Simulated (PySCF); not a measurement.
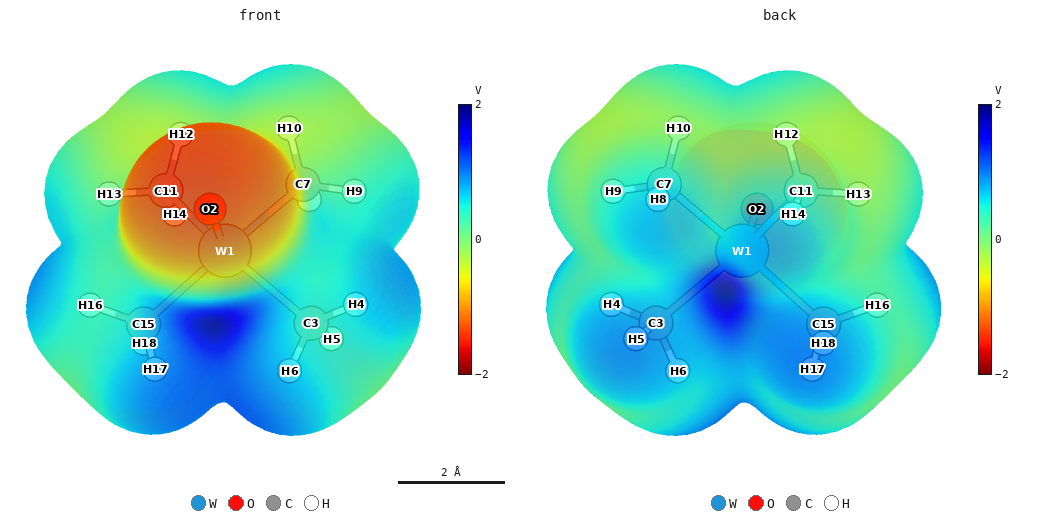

Figure. C$_{4}$H$_{12}$OW (WOMe4). The electrostatic potential painted on the density surface at 0.002 e/bohr³, seen from the front and from behind; the colour scale runs from red (negative) to blue (positive).

Geometry: PBE0-D3(BJ)/def2-SVP; core potentials replace the inner electrons of W.

Level of theory: PBE0/def2-SVPD, SCF density, gas phase, scalar-relativistic core potentials on the heavy atoms (PySCF).

```xyz
18

W     0.1451   -0.1220    0.6347
O     0.0407   -0.0194    2.3242
C     2.1042    0.1317   -0.1549
H     2.6856    0.8847    0.3988
H     2.1557    0.3595   -1.2308
H     2.5950   -0.8474    0.0264
C    -0.0450    1.9358   -0.0314
H    -0.1992    1.9909   -1.1207
H     0.8850    2.4708    0.2202
H    -0.8807    2.4520    0.4598
C    -1.9013    0.0613   -0.0944
H    -2.4016    0.9852    0.2224
H    -2.4890   -0.7954    0.2708
H    -1.9032    0.0317   -1.1966
C    -0.2037   -2.0924   -0.0880
H    -1.0086   -2.6203    0.4444
H     0.7432   -2.6155    0.1643
H    -0.3786   -2.1744   -1.1716
```

**Describe the electrostatic potential map.**

The most negative region (about −1.4 V, or −32 kcal/mol for a unit charge) lies over O2, the most positive (about +1.7 V, or +39 kcal/mol for a unit charge) over W1. O2 is a likely acceptor of a hydrogen bond.

**How polar is the molecule by this calculation?**

Its dipole moment is 2.57 D.

The TDDFT PBE0/def2-SVPD run behind this (18 atoms in its input) took 96 s on one thread of Arm Neoverse N1, with a peak memory of 0.97 GiB. The host was shared with other jobs, which can slow a run.
